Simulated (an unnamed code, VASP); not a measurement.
# Ge (Ge(110)) in two plane-wave programs

Aim: how closely do two programs agree when they are given the same cell, functional and k mesh?

Program: the unnamed code. Level of theory: plane waves, with VASP 6.6.1 beside it; band structure at PBE. Results are calculated unless marked as measured.

## (1) The starting structure

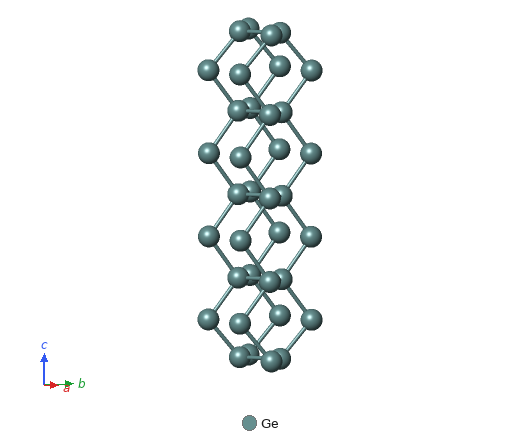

The starting structure, seen from the side, with the c axis up (germanium teal). 2×1×1 cells are drawn.

The cell holds 18 atoms: 18 Ge. Cell: a = 4.216 Å, b = 5.963 Å, c = 32.160 Å, α = 90.0°, β = 90.0°, γ = 90.0°. It derives from Ge. As first built, before any earlier steps moved the atoms: 9 layers, strained by +3 % in the plane. Vacuum lies along c.

## (2) VASP: band structure, PBE

The same path points are solved in both programs, so levels can be compared one by one.

Lines of VASP's logs that name or quote its potential files are left out.

INCAR

```
SYSTEM = Ge
PREC = Normal
ENCUT = 320
EDIFF = 1E-06
NELM = 120
ISMEAR = 0
SIGMA = 0.03
LREAL = Auto
ALGO = Fast
GGA = PE
NBANDS = 54
LORBIT = 11
LWAVE = .FALSE.
LCHARG = .TRUE.
KPAR = 2
IDIPOL = 3
LDIPOL = .TRUE.
DIPOL = 0.5 0.5 0.5
LVHAR = .TRUE.
LVACPOTAV = .TRUE.
NEDOS = 1500
```

POSCAR

```
Ge
1.0
    4.2162293330      0.0000000000      0.0000000000
    0.0000000000      5.9626487047      0.0000000000
    0.0000000000      0.0000000000     32.1604852768
Ge
18
Direct
    0.7500000000      0.3925401888      0.7466269892
    0.2500000000      0.6074598112      0.7466269892
    0.2500000000      0.8822692302      0.6885354716
    0.7500000000      0.1177307698      0.6885354716
    0.7500000000      0.3791443428      0.6263051184
    0.2500000000      0.6208556572      0.6263051184
    0.2500000000      0.8776658311      0.5629562552
    0.7500000000      0.1223341689      0.5629562552
    0.7500000000      0.3786345883      0.5000000000
    0.2500000000      0.6213654117      0.5000000000
    0.2500000000      0.8776658311      0.4370437448
    0.7500000000      0.1223341689      0.4370437448
    0.7500000000      0.3791443428      0.3736948816
    0.2500000000      0.6208556572      0.3736948816
    0.2500000000      0.8822692302      0.3114645284
    0.7500000000      0.1177307698      0.3114645284
    0.7500000000      0.3925401888      0.2533730108
    0.2500000000      0.6074598112      0.2533730108
```

KPOINTS

```
Automatic mesh
0
Gamma
6 4 1
0 0 0
```

KPOINTS_OPT

```
Line mode
14
Line-mode
Reciprocal
  0.00000000   0.00000000   0.00000000 GAMMA
  0.50000000   0.00000000   0.00000000 X

  0.50000000   0.00000000   0.00000000 X
  0.50000000   0.50000000   0.00000000 S

  0.50000000   0.50000000   0.00000000 S
  0.00000000   0.50000000   0.00000000 Y

  0.00000000   0.50000000   0.00000000 Y
  0.00000000   0.00000000   0.00000000 GAMMA

  0.00000000   0.00000000   0.00000000 GAMMA
  0.50000000   0.50000000   0.00000000 S
```

The projector-augmented-wave data sets are Ge (PBE family, release 64).

Started as:

```
mpirun -np 4 vasp_std
```

Numbers of over 12 decimals in the logs are rounded to 6 here.

The program printed:

```text
[banner, memory and clock lines left out]
running    4 mpi-ranks, on    1 nodes
 distrk:  each k-point on    2 cores,    2 groups
 distr:  one band on    1 cores,    2 groups

 POSCAR found type information on POSCAR Ge
 POSCAR found :  1 types and      18 ions
 LDA part: xc-table for (Slater+PW92), standard interpolation
 POSCAR, INCAR and KPOINTS ok, starting setup
 FFT: planning ... GRIDC
 FFT: planning ... GRID_SOFT
 FFT: planning ... GRID
 WAVECAR not read
 entering main loop
       N       E                     dE             d eps       ncg     rms          rms(c)
DAV:   1     0.281065870555E+03    0.28107E+03   -0.18031E+04  1304   0.678E+02
DAV:   2    -0.445406215551E+02   -0.32561E+03   -0.31311E+03  1724   0.144E+02
DAV:   3    -0.765576007942E+02   -0.32017E+02   -0.31375E+02  1592   0.474E+01
DAV:   4    -0.775938225249E+02   -0.10362E+01   -0.10311E+01  1746   0.926E+00
DAV:   5    -0.776186269042E+02   -0.24804E-01   -0.24791E-01  1746   0.132E+00    0.763E+00
RMM:   6    -0.771810276205E+02    0.43760E+00   -0.26189E-01  1387   0.128E+00    0.463E+00
RMM:   7    -0.769995566648E+02    0.18147E+00   -0.61007E-01  1520   0.206E+00    0.540E-01
RMM:   8    -0.769708374219E+02    0.28719E-01   -0.63486E-02  1550   0.738E-01    0.326E-01
RMM:   9    -0.769748692797E+02   -0.40319E-02   -0.16129E-02  1470   0.399E-01    0.896E-02
RMM:  10    -0.769757843136E+02   -0.91503E-03   -0.44758E-03  1685   0.182E-01    0.562E-02
RMM:  11    -0.769761814384E+02   -0.39712E-03   -0.13153E-03  1558   0.995E-02    0.202E-02
RMM:  12    -0.769763567638E+02   -0.17533E-03   -0.39942E-04  1666   0.477E-02    0.137E-02
RMM:  13    -0.769766496432E+02   -0.29288E-03   -0.16178E-04  1581   0.280E-02    0.877E-03
RMM:  14    -0.769767678107E+02   -0.11817E-03   -0.53017E-05  1614   0.157E-02    0.455E-03
RMM:  15    -0.769768403816E+02   -0.72571E-04   -0.28042E-05  1528   0.113E-02    0.252E-03
RMM:  16    -0.769768549003E+02   -0.14519E-04   -0.62601E-06  1318   0.520E-03    0.122E-03
RMM:  17    -0.769768784160E+02   -0.23516E-04   -0.40733E-06  1184   0.336E-03    0.886E-04
RMM:  18    -0.769769015713E+02   -0.23155E-04   -0.10729E-06  1033   0.187E-03    0.458E-04
RMM:  19    -0.769769137489E+02   -0.12178E-04   -0.54797E-07   847   0.126E-03    0.396E-04
RMM:  20    -0.769769236881E+02   -0.99392E-05   -0.43033E-07   661   0.101E-03    0.102E-04
RMM:  21    -0.769769246833E+02   -0.99519E-06   -0.72880E-08   481   0.777E-04
|                                                                             |
|           W    W    AA    RRRRR   N    N  II  N    N   GGGG   !!!           |
|           W    W   A  A   R    R  NN   N  II  NN   N  G    G  !!!           |
|           W    W  A    A  R    R  N N  N  II  N N  N  G       !!!           |
|           W WW W  AAAAAA  RRRRR   N  N N  II  N  N N  G  GGG   !            |
|           WW  WW  A    A  R   R   N   NN  II  N   NN  G    G                |
|           W    W  A    A  R    R  N    N  II  N    N   GGGG   !!!           |
|                                                                             |
|     Did not find any points to average over, which means that no vacuum     |
|     field-free region was found. Please increase the size of  your cell     |
|     in the dimension of the dipole correction to obtain accurate            |
|     workfunction values.                                                    |
|                                                                             |

   1 F= -.76976925E+02 E0= -.76974004E+02  d E =-.584158E-02
 Start KPOINTS_OPT (optional k-point list driver)
k-point batch [1-12\70]
       N       E                     dE             ncg
DAV:   1    -0.572102866319E+03   -0.70611E+04     1296
DAV:   2    -0.441424312344E+04   -0.38421E+04     1744
DAV:   3    -0.480749045934E+04   -0.39325E+03     1560
DAV:   4    -0.482058733630E+04   -0.13097E+02     1792
DAV:   5    -0.482084348014E+04   -0.25614E+00     1634
DAV:   6    -0.482085192948E+04   -0.84493E-02     1808
DAV:   7    -0.482085220994E+04   -0.28046E-03     1666
DAV:   8    -0.482085222215E+04   -0.12203E-04     1616
DAV:   9    -0.482085222277E+04   -0.62338E-06     1210
[...]
k-point batch [61-70\70]
       N       E                     dE             ncg
DAV:   1    -0.388064462707E+03   -0.11974E+05     1080
DAV:   2    -0.354071744687E+04   -0.31527E+04     1454
DAV:   3    -0.384440156742E+04   -0.30368E+03     1292
DAV:   4    -0.385360530945E+04   -0.92037E+01     1448
DAV:   5    -0.385380567230E+04   -0.20036E+00     1448
DAV:   6    -0.385381324627E+04   -0.75740E-02     1488
DAV:   7    -0.385381362947E+04   -0.38319E-03     1480
DAV:   8    -0.385381364660E+04   -0.17134E-04     1392
DAV:   9    -0.385381364743E+04   -0.83005E-06     1072
```

OUTCAR, selected parts (step 2):

```text
ion  position               nearest neighbor table
   1  0.750  0.393  0.747-   2 2.47   2 2.47   4 2.49
   2  0.250  0.607  0.747-   1 2.47   1 2.47   3 2.49
   3  0.250  0.882  0.689-   2 2.49   4 2.53   4 2.53   6 2.54
   4  0.750  0.118  0.689-   1 2.49   3 2.53   3 2.53   5 2.54
   5  0.750  0.379  0.626-   4 2.54   8 2.55   6 2.55   6 2.55
   6  0.250  0.621  0.626-   3 2.54   7 2.55   5 2.55   5 2.55
   7  0.250  0.878  0.563-  10 2.54   6 2.55   8 2.56   8 2.56
   8  0.750  0.122  0.563-   9 2.54   5 2.55   7 2.56   7 2.56
   9  0.750  0.379  0.500-   8 2.54  12 2.54  10 2.56  10 2.56
  10  0.250  0.621  0.500-   7 2.54  11 2.54   9 2.56   9 2.56
  11  0.250  0.878  0.437-  10 2.54  14 2.55  12 2.56  12 2.56
  12  0.750  0.122  0.437-   9 2.54  13 2.55  11 2.56  11 2.56
  13  0.750  0.379  0.374-  16 2.54  12 2.55  14 2.55  14 2.55
  14  0.250  0.621  0.374-  15 2.54  11 2.55  13 2.55  13 2.55
  15  0.250  0.882  0.311-  18 2.49  16 2.53  16 2.53  14 2.54
  16  0.750  0.118  0.311-  17 2.49  15 2.53  15 2.53  13 2.54
  17  0.750  0.393  0.253-  18 2.47  18 2.47  16 2.49
  18  0.250  0.607  0.253-  17 2.47  17 2.47  15 2.49

  LATTYP: Found a simple orthorhombic cell.
 ALAT       =     4.2162293330
 B/A-ratio  =     1.4142135623
 C/A-ratio  =     7.6277836751

 Subroutine GETGRP returns: Found  8 space group operations
 (whereof  4 operations were pure point group operations)

The static configuration has the point symmetry C_2h.
 The point group associated with its full space group is D_2h.

 Found     12 irreducible k-points:

   k-points           NKPTS =     12   k-points in BZ     NKDIM =     12   number of bands    NBANDS=     54

   dimension x,y,z NGX =    18 NGY =   28 NGZ =  144
   dimension x,y,z NGXF=    36 NGYF=   56 NGZF=  288

   ENCUT  =  320.0 eV  23.52 Ry    4.85 a.u.   6.15  8.70 46.91*2*pi/ulx,y,z

   NELECT =      72.0000    total number of electrons

 k-points in reciprocal lattice and weights: Automatic mesh
   0.00000000  0.00000000  0.00000000       0.042
   0.16666667  0.00000000  0.00000000       0.083
   0.33333333  0.00000000  0.00000000       0.083
   0.50000000  0.00000000  0.00000000       0.042
   0.00000000  0.25000000  0.00000000       0.083
   0.16666667  0.25000000  0.00000000       0.167
   0.33333333  0.25000000  0.00000000       0.167
   0.50000000  0.25000000  0.00000000       0.083
   0.00000000  0.50000000  0.00000000       0.042
   0.16666667  0.50000000  0.00000000       0.083
   0.33333333  0.50000000  0.00000000       0.083
   0.50000000  0.50000000  0.00000000       0.042

 dipolmoment           0.000000      0.000000      0.000000 electrons x Angstroem

 average (electrostatic) potential at core
       1 -36.9713       2 -36.9713       3 -37.1574       4 -37.1574       5 -37.1759
       6 -37.1759       7 -37.1516       8 -37.1516       9 -37.1518      10 -37.1518
      11 -37.1516      12 -37.1516      13 -37.1759      14 -37.1759      15 -37.1574
      16 -37.1574      17 -36.9713      18 -36.9713

 E-fermi :  -0.4280

 k-point     1 :       0.0000    0.0000    0.0000
  band No.  band energies     occupation
    ...
     31      -1.4193      2.00000
     32      -1.2248      2.00000
     33      -1.0701      2.00000
     34      -0.8166      2.00000
     35      -0.6273      2.00000
     36      -0.2867      0.00000
     37      -0.2097      0.00000
     38       0.1551      0.00000
     39       0.2231      0.00000
     40       0.3314      0.00000
    ...

 k-point     2 :       0.1667    0.0000    0.0000
  band No.  band energies     occupation
    ...
     32      -1.8643      2.00000
     33      -1.5429      2.00000
     34      -1.3336      2.00000
     35      -0.6961      2.00000
     36      -0.6428      2.00000
     37      -0.0861      0.00000
     38       0.5721      0.00000
     39       1.1674      0.00000
     40       1.3388      0.00000
     41       1.6005      0.00000
    ...

 k-point     3 :       0.3333    0.0000    0.0000
  band No.  band energies     occupation
    ...
     32      -2.4277      2.00000
     33      -2.2909      2.00000
     34      -1.5833      2.00000
     35      -0.9838      2.00000
     36      -0.8721      2.00000
     37      -0.1000      0.00000
     38       0.2233      0.00000
     39       0.5043      0.00000
     40       0.7065      0.00000
     41       1.1814      0.00000
    ...

  Total       -7.7939437     -3.9973080     -0.6338885      0.0000000      0.0000000      0.0000000
  in kB      -15.4447827     -7.9212214     -1.2561382      0.0000000      0.0000000      0.0000000
  external PRESSURE =      -8.2073808 kB  Pullay stress =       0.0000000 kB

  energy-cutoff  :      320.00
  volume of cell :      808.51
      direct lattice vectors                 reciprocal lattice vectors
     4.216229333  0.000000000  0.000000000     0.237178749  0.000000000  0.000000000
     0.000000000  5.962648705  0.000000000     0.000000000  0.167710702  0.000000000
     0.000000000  0.000000000 32.160485277     0.000000000  0.000000000  0.031094058

 POSITION                                       TOTAL-FORCE (eV/Angst)
 -----------------------------------------------------------------------------------
      3.16217      2.34058     24.01189         0.000000     -0.016621      0.003011
      1.05406      3.62207     24.01189        -0.000000      0.016621      0.003011
      1.05406      5.26066     22.14363         0.000000      0.017282     -0.002632
      3.16217      0.70199     22.14363         0.000000     -0.017282     -0.002632
      3.16217      2.26070     20.14228         0.000000     -0.014249     -0.007717
      1.05406      3.70194     20.14228         0.000000      0.014249     -0.007717
      1.05406      5.23321     18.10495         0.000000     -0.006351     -0.005172
      3.16217      0.72944     18.10495         0.000000      0.006351     -0.005172
      3.16217      2.25767     16.08024         0.000000     -0.011108      0.000000
      1.05406      3.70498     16.08024        -0.000000      0.011108      0.000000
      1.05406      5.23321     14.05554        -0.000000     -0.006351      0.005172
      3.16217      0.72944     14.05554         0.000000      0.006351      0.005172
      3.16217      2.26070     12.01821         0.000000     -0.014249      0.007717
      1.05406      3.70194     12.01821         0.000000      0.014249      0.007717
      1.05406      5.26066     10.01685         0.000000      0.017282      0.002632
      3.16217      0.70199     10.01685         0.000000     -0.017282      0.002632
      3.16217      2.34058      8.14860         0.000000     -0.016621     -0.003011
      1.05406      3.62207      8.14860         0.000000      0.016621     -0.003011
 -----------------------------------------------------------------------------------
    total drift:                                0.000000      0.000000      0.000000

  FREE ENERGIE OF THE ION-ELECTRON SYSTEM (eV)
  ---------------------------------------------------
  free  energy   TOTEN  =       -76.9769246833 eV

  energy  without entropy=      -76.9710831072  energy(sigma->0) =      -76.97400390

 vacuum level on the upper side and lower side of the slab         4.174         4.174

 total charge
# of ion       s       p       d       tot
------------------------------------------
    1        1.184   1.094   0.041   2.319
    2        1.184   1.094   0.041   2.319
    3        1.165   1.134   0.053   2.352
    4        1.165   1.134   0.053   2.352
    5        1.161   1.125   0.048   2.333
    6        1.161   1.125   0.048   2.333
    7        1.153   1.134   0.047   2.333
    8        1.153   1.134   0.047   2.333
    9        1.151   1.139   0.048   2.338
   10        1.151   1.139   0.048   2.338
   11        1.153   1.134   0.047   2.333
   12        1.153   1.134   0.047   2.333
   13        1.161   1.125   0.048   2.333
   14        1.161   1.125   0.048   2.333
   15        1.165   1.134   0.053   2.352
   16        1.165   1.134   0.053   2.352
   17        1.184   1.094   0.041   2.319
   18        1.184   1.094   0.041   2.319
--------------------------------------------------
tot         20.953  20.226   0.847  42.027

[... 3 further parts left out ...]
```

(Part 1 of 2 ends here.)

[Lines on the potential files, build, host, timing and source positions are cut from VASP's logs without a mark.]

[Logs are printed without paths, hosts, clocks, repeated set-up lines and the standing remarks that a program may print on its own settings, such as how far it seeks lower states.]

[Hosts, paths, dates, database ids (printed as entryN), source tags and the programs' standing remarks are cut or masked in the printed files.]
